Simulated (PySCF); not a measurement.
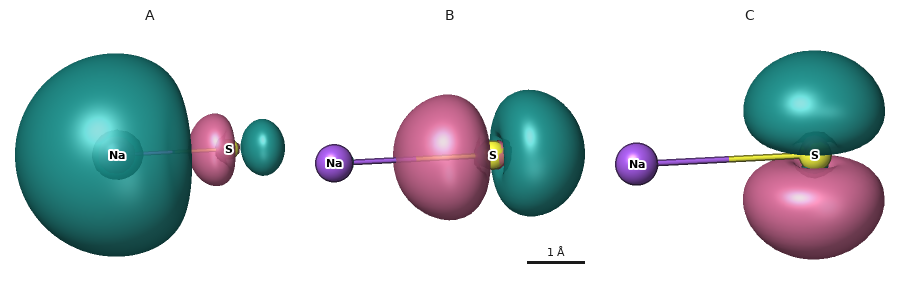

*NaS (charge +1, triplet). Three frontier α-spin orbitals, each drawn at the value that holds 80 % of its norm (teal and pink are the two phases), in no order; of a degenerate pair one member is drawn.*

Theory: PBE0/jorge-DZP-DKH, spin-free X2C-1e, Gaussian nucleus, at a bond length of 2.896 Å (PySCF).

### Name the orbitals and rank them from lowest to highest energy.

Orbital C: π, occupied in this spin, −14.58 eV; almost wholly on S.
Orbital B: σ, occupied in this spin, −13.57 eV; mainly on S (95 %).
Orbital A: σ, empty in this spin, −6.01 eV; mainly on Na (100 %).
